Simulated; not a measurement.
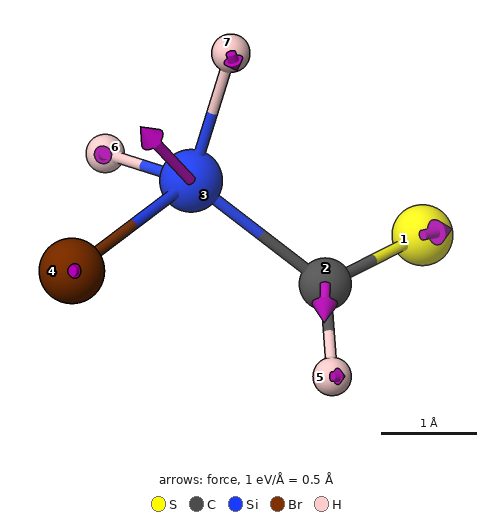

Starting geometry of CH3BrSSi (coarse preliminary run) with the computed forces as purple arrows. A ball-and-stick model, seen at a tilt.

The start comes from a force field.

Method: RKS PBE-D4/def2-SVP.

Input file:
```yaml
crystal:
  periodic: [false, false, false]
  atoms:
    - {symbol: S, position_ang: [-2.045100, 1.260500, 0.042300]}
    - {symbol: C, position_ang: [-0.905300, 0.337900, -0.624900]}
    - {symbol: Si, position_ang: [0.498200, -0.187900, 0.432800]}
    - {symbol: Br, position_ang: [1.974300, -1.442800, -0.769300]}
    - {symbol: H, position_ang: [-0.899000, -0.019900, -1.684100]}
    - {symbol: H, position_ang: [0.090900, -0.987300, 1.610200]}
    - {symbol: H, position_ang: [1.347300, 0.971500, 0.947300]}
basis:
  gaussian: {orbitals: def2-SVP}
hamiltonian: {xc: pbe, dispersion: d4}
relax: {f_tol: 0.03, max_steps: 200}
```

Run as
```bash
dft run in.yaml --threads 2 --pin off --events-out ev --progress --plain --max-ram 4352MiB
```

### What follows when this structure is relaxed?

It isn't relaxed: the largest force vector, on Si3, is 1.98 eV/Å. The final displacements follow the starting forces only in part (cosine between the two patterns 0.53). The atom that moves furthest after the best rigid fit is H5 (0.087 Å). Largest moves by element: H 0.087 Å, Si 0.083 Å, Br 0.069 Å, S 0.032 Å, C 0.020 Å. Among the contacts that change: C2–Si3 1.834 → 1.898 Å, Si3–Br4 2.280 → 2.249 Å, Si3–H7 1.526 → 1.499 Å, S1–C2 1.611 → 1.632 Å. Bond angles that change, for instance: Br4–Si3–H7 103.6° → 108.8°, C2–Si3–H6 113.8° → 108.9°, Si3–C2–H5 116.8° → 121.2°. The energy falls by 0.105 eV in 4 accepted moves (5 points after the start). The largest force component goes from 1.9 to 0.029 eV/Å. The line search rejected the trial step at point 2 of the run, counted from 0.

Timing: the run behind this (7 atoms in its input) needed 13 s (wall time) on 2 threads of Arm Neoverse V1. The host was shared, so the time is rough. The program was a development build.
